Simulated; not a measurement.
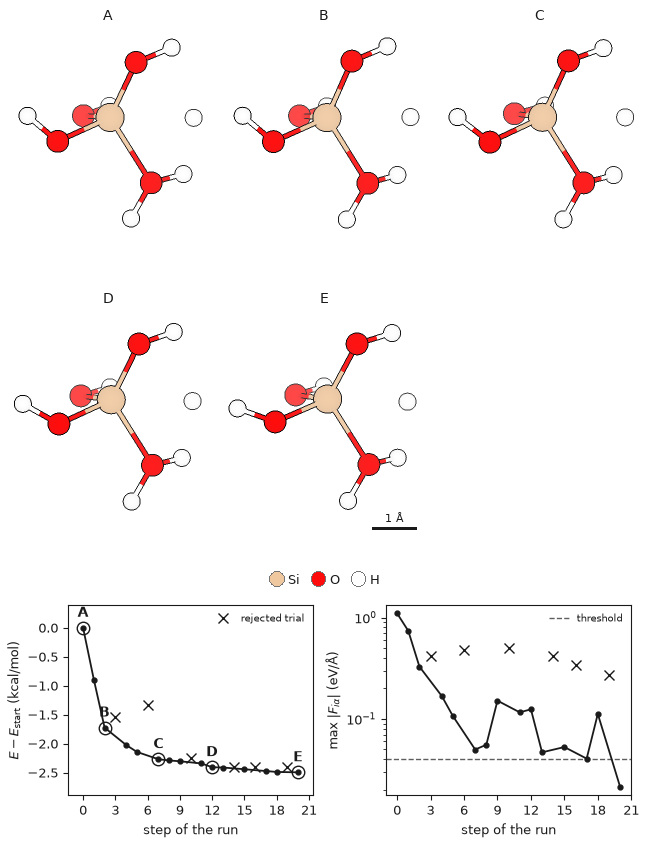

Frames of a constrained relaxation of SiH6O4, marked on the history of the run. Style: ball-and-stick. Shown at a tilt.

The reaction that was planned forms Si1–H7, O2–H6 and breaks Si1–O2, H6–H7 (atoms numbered from 1 in input order).

Theory: RKS PBE0-D4/def2-SVP. Set-up: held fixed: the distance between atoms 1 (Si) and 7 (H), the distance between atoms 2 (O) and 6 (H), the distance between atoms 1 (Si) and 2 (O), the distance between atoms 6 (H) and 7 (H), counting from 1; force threshold 0.04 eV/Å; at most 150 steps.

**What happens along the run?**

Over 14 accepted moves (20 points after the start) the energy falls by 2.49 kcal/mol. The largest force component left free by the constraints goes from 1.1 to 0.021 eV/Å. The line search rejected the trial steps at points 3, 6, 10, 14, 16, 19 of the run, counted from 0. An H atom moves most after the best rigid fit: 0.46 Å. By element the largest moves are H 0.46 Å, O 0.14 Å, Si 0.07 Å. Near-neighbour distances that change, for instance: O–Si 1.612 → 1.648 Å, H–O 0.952 → 0.961 Å, H–O 0.964 → 0.972 Å. Among the angles between lasting bonds that change: Si–O–H 116.6° → 109.5°, Si–O–H 116.2° → 109.7°, Si–O–H 119.4° → 114.3°. Among other motions, groups turn about O–Si by about 45°. The run took 16 s on 8 threads of Arm Neoverse V1, with other jobs on the host. From step 0 to 2: an H atom moves most (0.10 Å), energy −1.72 kcal/mol. From step 2 to 7: an H atom moves most (0.09 Å), energy −0.55 kcal/mol. From step 7 to 12: an H atom moves most (0.19 Å), energy −0.14 kcal/mol. From step 12 to 20: an H atom moves most (0.18 Å), energy −0.09 kcal/mol.

```csv
step,"E − E(0), kcal/mol","largest force component, eV/Å",note
0,0.00,1.0985,
1,-0.89,0.7386,
2,-1.72,0.3281,
3,-1.54,0.4218,rejected
4,-2.02,0.1686,
5,-2.14,0.1069,
6,-1.34,0.4734,rejected
7,-2.27,0.0500,
8,-2.29,0.0557,
9,-2.30,0.1515,
10,-2.25,0.4992,rejected
11,-2.34,0.1162,
12,-2.41,0.1245,
13,-2.41,0.0469,
14,-2.40,0.4172,rejected
15,-2.44,0.0529,
16,-2.41,0.3420,rejected
17,-2.47,0.0406,
18,-2.49,0.1121,
19,-2.40,0.2690,rejected
20,-2.49,0.0214,
```
